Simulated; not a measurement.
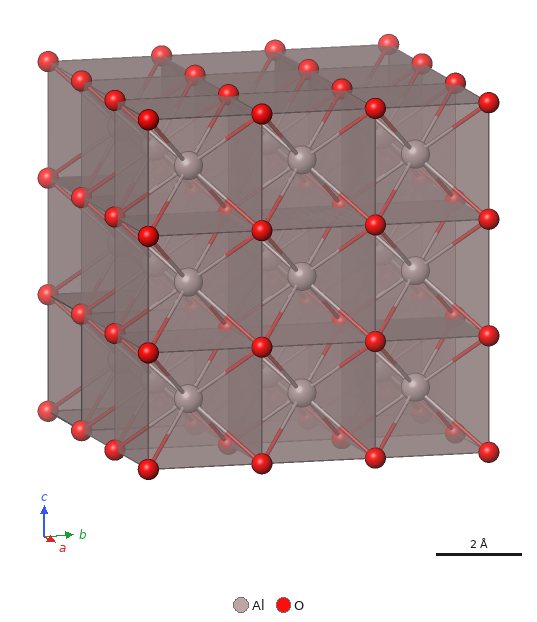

*The structure (polyhedral view of the cell of the calculation, repeated 3 × 3 × 3, seen slightly off an axis; polyhedra are completed across the faces of the cell).*

Single-point calculation, with input and output: AlO

- system: AlO (Pm-3m, 2 atoms in the cell)
- method: DFT, PBEsol, plane waves, PAW, no spin polarisation

The structure is a generated one, with these elements put on the sites of a known structure type; it need not be a known phase.

### The input
```yaml
crystal:
  lattice:
    - [2.811494, 0.0, 0.0]
    - [0.0, 2.811494, 0.0]
    - [0.0, 0.0, 2.811494]
  atoms:
    - { symbol: Al, position: [0.5, 0.5, 0.5] }
    - { symbol: O, position: [0.0, 0.0, 0.0] }
  symmetry: { tolerance: 0.0003 }
kpoints:
  mp_grid: { grid: [6, 6, 6], shift: [0, 0, 0] }
magnetization:
  spin_polarized: false
scf:
  occupations: { method: gaussian, width: 0.0941 }
hamiltonian:
  pseudopotentials: { kind: paw }
  xc: pbesol
basis:
  ecutwfc: "200 eV"
output:
  forces: true
  stress: true
  eigenvalues: true
```

Run as:
```bash
dft run input.yaml --threads 1 --pin off --max-ram 2560MiB --backend cpu --events-out ev --progress --plain --runs-dir out
```

### Log
```
Warning: basis.ecutwfc = 200 eV is below the records' recommended 420 eV, and the density's cutoff is lower with it unless basis.ecutrho_ratio is high enough to keep the records' density cutoff: compare with a run at a higher cutoff
Engine: dft, aarch64-unknown-linux-gnu
Pseudopotentials: kind: paw
Pseudopotential: Al, paw, valence charge 3, recommended cutoff 420 eV (normal), Al.paw
Pseudopotential: O, paw, valence charge 6, recommended cutoff 420 eV (normal), O.paw
Functional definition: PBEsol
  exchange = pbesol_x
  correlation = pbesol_c
Crystal: 2 atoms, lattice volume = 22.223 Å³
Basis set: ecut = 200 eV, 147 PW (Γ), exchange–correlation on 30×30×30 points (8 copies of the dense FFT grid, shifted against one another)
Bands: 9, of which v1, the nominal top of the filled ones, is band 5 counted from 1 (4 counted from 0)
Symmetry: 48 space group operations
Space group: Pm-3m (ITA 221), of the structure as read, at distance tolerance 8.4e-4 Å
k-points: 20 of 216
Non-local potential: Al, projectors of the file, l = 0: 2, l = 1: 2, l = 2: 1
Non-local potential: O, projectors of the file, l = 0: 2, l = 1: 2, l = 2: 1
PAW form: soft (Blöchl's): semilocal exchange-correlation on the pseudo side does not see the compensation charge
PAW frozen core: Al, regenerated for the run's functional, and the local potential with it (the file was generated under x = pbe(κ = 0.804, μ = 0.2195149727645171), c = pbe(β = 0.06672455060314922))
PAW frozen core: O, regenerated for the run's functional, and the local potential with it (the file was generated under x = pbe(κ = 0.804, μ = 0.2195149727645171), c = pbe(β = 0.06672455060314922))
PAW one-centre angular grid: Al, 110 points (default); XC on 64 Gauss nodes
PAW one-centre angular grid: O, 110 points (default); XC on 64 Gauss nodes
Initial density: superposition of atomic densities (neutral atoms: chi_scale 0, normalization atom), corrected by the library's trained network
Initial wavefunctions: pseudopotential atomic-orbital guess
Functional: x = pbesol(κ = 0.804, μ = 0.12345679012345678), c = pbesol(β = 0.046)
SCF iter   1: F=—  HF=-1078.824299 eV  |F-HF|=—  |Δ(HF+E_count)|=         —  Δρ=1.50e-1  dr2=2.84e0  ethr=1.77e-3  ⟨swp⟩=5.1  Hψ=1112  notcnv=0
preconditioner: auto → none  [metal: Δε(μ)=0.103 eV  Ē_g=14.534 eV  σ=0.094 eV  W_gap=0.45  n_scr=6 (ndim 8)  ℏωp=23.6 eV  f_vac=0.000  D(μ)=0.81/eV (n_scr^D=6)  sad-step TF]
SCF iter   2: F=—  HF=-1078.291822 eV  |F-HF|=—  |Δ(HF+E_count)|=   5.32e-1  Δρ=8.55e-2  dr2=1.03e0  ethr=1.77e-3  ⟨swp⟩=2.2  Hψ=501  notcnv=0  defer=3
SCF iter   3: F=—  HF=-1078.010904 eV  |F-HF|=—  |Δ(HF+E_count)|=   2.81e-1  Δρ=4.22e-3  dr2=1.30e-3  ethr=1.77e-3  ⟨swp⟩=2.0  Hψ=353  notcnv=0  defer=3
SCF iter   4: F=—  HF=-1078.010634 eV  |F-HF|=—  |Δ(HF+E_count)|=   2.70e-4  Δρ=2.78e-4  dr2=5.68e-6  ethr=1.45e-5  ⟨swp⟩=2.0  Hψ=413  notcnv=0  defer=3
SCF iter   5: F=—  HF=-1078.010958 eV  |F-HF|=—  |Δ(HF+E_count)|=   3.24e-4  Δρ=5.27e-5  dr2=2.89e-7  ethr=6.31e-8  ⟨swp⟩=2.4  Hψ=251  notcnv=0  defer=3
SCF iter   6: F=-1078.010958 eV  HF=-1078.010958 eV  |F-HF|=1.39e-9  |Δ(HF+E_count)|=   3.18e-8  Δρ=2.73e-6  dr2=1.91e-9  ethr=1.11e-9  ⟨swp⟩=5.0  Hψ=805  notcnv=0
SCF 1 converged in 6 iterations: F = -1078.010958 eV  dr2 = 1.91e-9
  greatest PAW one-centre occupation: 0.930 electrons in one spin orbital (limit 2), on the O atom at site 1 (counted from 0), in its partial waves of l = 0
SCF converged after 6 iterations
Free energy (F): -1078.010958 eV
Harris-Foulkes:  -1078.010958 eV  (|F-HF|=1.39e-9)
Internal energy: -1078.001628 eV  (E = F + TS)
E sigma→0 (E₀):  -1078.006293 eV
Entropy (-TS):   -0.009330 eV (-4.665 meV/atom)
Fermi energy:    9.581164 eV
--- Per-component energies (eV) ---
  E_band       = 8.159102
  E_kinetic    = 207.194653
  E_local      = -341.099383  (includes V_loc(G=0)·N_el)
  E_nonlocal   = 44.121727
  E_hartree    = 128.476680
  E_xc         = -116.191094
  E_vxc        = -127.805952  (∫ρ·V_xc dr)
  E_paw        = -599.677146  (= ΣΔE_a)
  E_vpaw       = -31.221321  (= ΣTr[D̂ρ^β])
  E_aug_tail   = 0.015126  (compensation charges beyond the density's cutoff)
  E_ewald      = -400.896618
  E_core_change = 0.054427  (= ΣΔE_core)
  E_smearing   = -0.009330  (= −TS)
  E_closure    = -0.000000  (closes the sum)
  Σ components = -1078.010958   (vs F -1078.010958, Δ=0.00e0)
--- Forces (eV/Å), atoms counted from 1 ---
  atom   1  Al     0.00000000     0.00000000     0.00000000
  atom   2  O     -0.00000000    -0.00000000     0.00000000
  max |Σ_I F_I| component: 1.07e-31 eV/Å
--- Stress (GPa, compression-positive) ---
       -9.324203      -0.000000       0.000000
        0.000000      -9.324203       0.000000
        0.000000       0.000000      -9.324203
  P = ⅓ Tr σ = -9.3242 GPa (-93.242 kbar)
--- Band table (eV; the first three rows and the last of 20) ---
  k-point 0: bands = ["-12.0715", "4.1736", "5.3608", "5.3608", "5.3608", "15.2710", "15.2710", "20.8791", "20.8791"]
  k-point 1: bands = ["-11.8831", "2.5065", "5.5066", "5.5066", "6.7204", "14.7939", "15.7371", "20.5417", "20.5417"]
  k-point 2: bands = ["-11.4683", "0.5831", "5.7151", "5.7151", "8.3342", "13.1455", "17.0119", "19.6080", "19.6080"]
  k-point 19: bands = ["-10.1325", "3.6887", "3.6887", "3.6887", "10.5022", "10.5022", "10.5022", "13.6331", "22.1694"]
```

### Key numbers

| quantity | value |
| --- | --- |
| outcome | converged |
| space group (tolerance 0.01 Å) | Pm-3m (221) |
| electrons treated | 9 |
| free energy | −1078.0110 eV |
| Fermi energy | 9.581 eV |
| pressure | −9.32 GPa |
| largest force (length of the vector) | under 0.001 eV/Å |
| hardware | 1 thread of Arm Neoverse V1, 24 GiB of memory available, shared host |
| peak memory | 0.22 GiB |

### Notes

Settings chosen away from the usual ones: basis.ecutwfc set to 200 eV (from 420). These settings are looser than, or depart from, a standard set-up, so the numbers are not reference values for this system. Warnings of the run: the cutoff is below the recommended one. The cell holds an odd number of electrons but the run has no spin polarisation, so it comes out as a metal.

The run behind this (2 atoms in its input) took 0.43 s of wall time on one thread of Arm Neoverse V1. The machine was shared, so the time is rough. The program was a development build.
